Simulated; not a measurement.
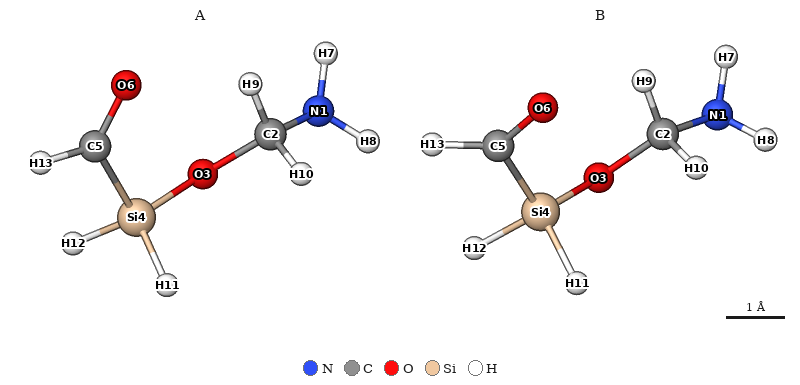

Two geometries of C₂H₇NO₂Si, drawn at one scale. One is the start of a relaxation, the other its converged end. A ball-and-stick model, seen at a tilt.

Method: RKS B3LYP-D4/def2-SVP. (no spin polarisation; force threshold 0.015 eV/Å; at most 40 steps)

Question: Which of the two is the end point?

Answer: Structure A is the relaxed one. The run was meant to prepare an end point of a later path (inversion) calculation, from a guessed geometry; whether the relaxed structure still is that end point isn't judged here. The atom that moves furthest after the best rigid fit is O6 (0.66 Å). By element the largest moves are O 0.66 Å, H 0.56 Å, C 0.16 Å, N 0.16 Å, Si 0.14 Å. Among the contacts that change: N1–C2 1.509 → 1.414 Å, Si4–C5 1.845 → 1.935 Å, N1–H8 0.969 → 1.012 Å, O3–Si4 1.608 → 1.650 Å. Bond angles that change, for instance: C2–N1–H7 103.0° → 116.4°, C2–N1–H8 104.3° → 116.9°, C2–O3–Si4 115.0° → 126.4°. Among other motions, groups turn about Si4–C5 by about 40°. After 19 accepted moves (23 points after the start) the energy has fallen by 16.0 kcal/mol. Largest force component: 4 eV/Å at the start, 0.0083 eV/Å at the end. The line search rejected the trial steps at points 5, 8, 17, 22 of the run, counted from 0. The forces were under the threshold at step 18 (counted from 0), but the run went on from there. The run took 57 s on 2 threads of Intel(R) Xeon(R) 6975P-C (Granite Rapids) (shared host), peak memory 0.32 GiB.
